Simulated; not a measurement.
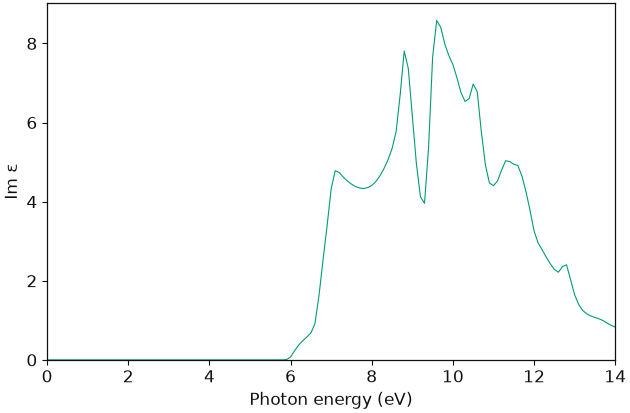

Imaginary part of the dielectric function from interband transitions, 12×12×12 mesh, 0.1 eV broadening.

Calculation on LiCl, space group Fm-3m, 2 atoms in the cell; a = 3.62 Å, b = 3.62 Å, c = 3.62 Å, α = 60.00°, β = 60.00°, γ = 60.00°.

Computed with an electronic-structure code: DFT LDA, scalar-relativistic, plane waves, PAW, no spin polarisation, 8×8×8 k mesh, 420 eV cutoff, Gaussian smearing of 0.01 eV.

Where does absorption set in?

The smallest direct gap is 6.02 eV; Im ε reaches a twentieth of its peak at about 6.3 eV.

Is the response isotropic?

All three diagonal components agree, so the response is isotropic.

Independent particles: no excitons or local fields.

Time and hardware: the LDA single point behind this needed 25 s of wall time on one thread of Intel Xeon at 2.5 GHz (Skylake/Cascade Lake). Shared host; development build.
